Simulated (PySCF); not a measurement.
```yaml
atoms:
  - { symbol: C, position_ang: [-1.4329, 0.2922, -1.1412] }
  - { symbol: Si, position_ang: [-0.5472, 0.2705, 0.5530] }
  - { symbol: C, position_ang: [-0.7954, -1.4271, 1.3703] }
  - { symbol: N, position_ang: [-1.1411, 1.4318, 1.6987] }
  - { symbol: C, position_ang: [1.2968, 0.6862, 0.3046] }
  - { symbol: Si, position_ang: [2.2719, -0.4974, -0.8068] }
  - { symbol: H, position_ang: [-2.5045, 0.1491, -1.0329] }
  - { symbol: H, position_ang: [-1.0635, -0.4932, -1.7929] }
  - { symbol: H, position_ang: [-1.2816, 1.2378, -1.6546] }
  - { symbol: H, position_ang: [-0.2466, -1.4964, 2.3033] }
  - { symbol: H, position_ang: [-0.4510, -2.2271, 0.7238] }
  - { symbol: H, position_ang: [-1.8416, -1.6129, 1.5916] }
  - { symbol: H, position_ang: [-2.0523, 1.2911, 2.1041] }
  - { symbol: H, position_ang: [-1.0009, 2.4121, 1.5150] }
  - { symbol: H, position_ang: [1.3761, 1.6919, -0.1083] }
  - { symbol: H, position_ang: [1.7767, 0.7266, 1.2817] }
  - { symbol: H, position_ang: [1.7229, -0.4992, -2.1664] }
  - { symbol: H, position_ang: [2.2312, -1.8602, -0.2700] }
  - { symbol: H, position_ang: [3.6734, -0.0666, -0.8797] }
```

Geometry: GFN2-xTB.

Theory: PBE0/pcSseg-1, SCF density, gas phase, non-relativistic in PySCF.

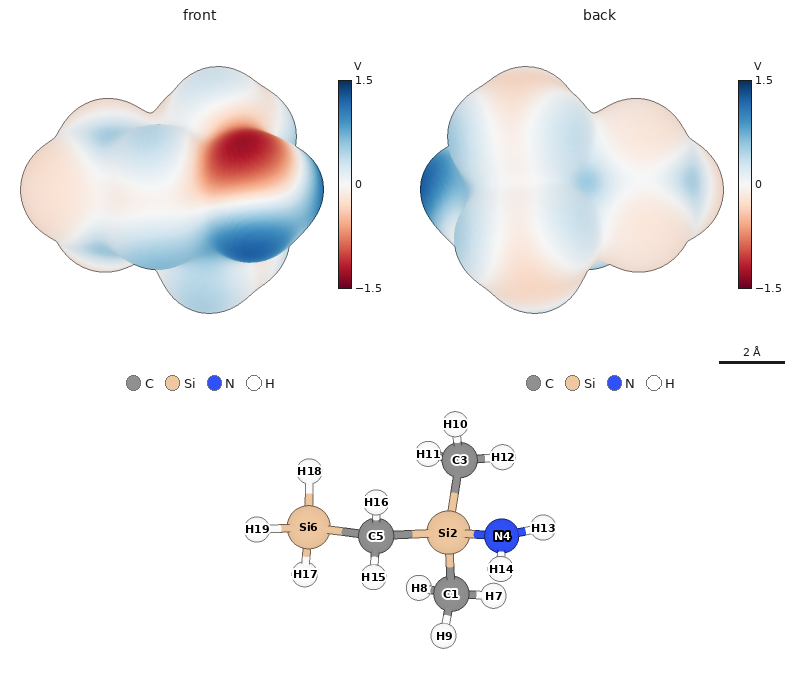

C3H13NSi2 (SMILES C[Si](C)(N)C[SiH3]). The electrostatic potential painted on the density surface at 0.001 e/bohr³, seen from the front and from behind; red is negative and blue positive. The bare structure is drawn below in the same view.

> Where is the surface potential most negative and most positive?

The most negative region (about −1.2 V) lies over N4, the most positive (about +1.2 V) over H13 and H14. N4 is a likely acceptor of a hydrogen bond.

> How polar is the molecule by this calculation?

Its dipole moment is 1.56 D.

Run time: the PBE0/pcSseg-1 NMR shielding run behind this (19 atoms in its input) took 38 s of wall time on one thread of Arm Neoverse V1, with a peak memory of 0.83 GiB. The host was shared, so the time is rough.
